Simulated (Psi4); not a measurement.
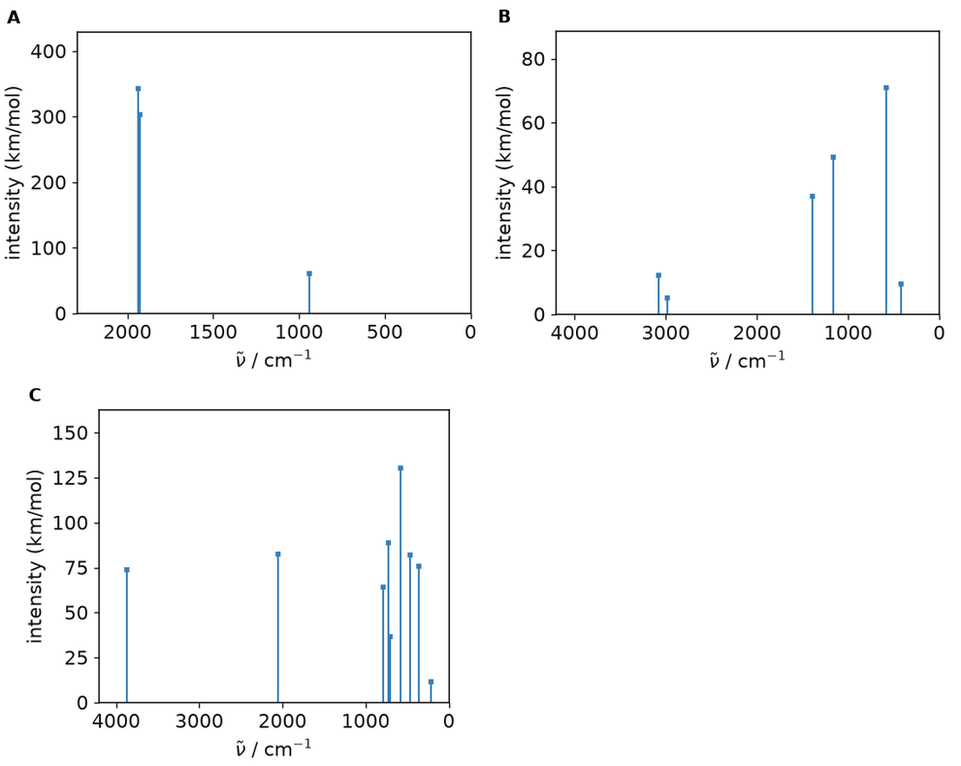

Unscaled harmonic wavenumbers and double-harmonic intensities, r2SCAN/def2-SVP (dispersion D4) with Psi4 1.11, at a geometry relaxed at this level, isolated molecule. Modes within 2 cm⁻¹ of each other count as one line, with their intensities summed.

**Pair each panel with its molecule.**
1. CH₃Al, SMILES C[Al], singlet
2. GeH₂, SMILES [GeH2], singlet
3. GaH₂OF, SMILES [OH][GaH][F], singlet

A: 2 (most intense lines at 1939.1, 1927.2 and 941.4 cm⁻¹)
B: 1 (most intense lines at 578.0, 1167.9 and 1396.8 cm⁻¹)
C: 3 (most intense lines at 585.0, 731.4 and 2057.4 cm⁻¹)

Caveats, for all or some of the runs: closed-shell singlet; other spin states weren't compared here; double-zeta basis.

Timing: 3 timed runs behind this (inputs of 3 to 5 atoms) took 88 s to 4.1 min of wall time each, on one thread of various Intel Xeon processors. The hosts were shared, so the times are rough.
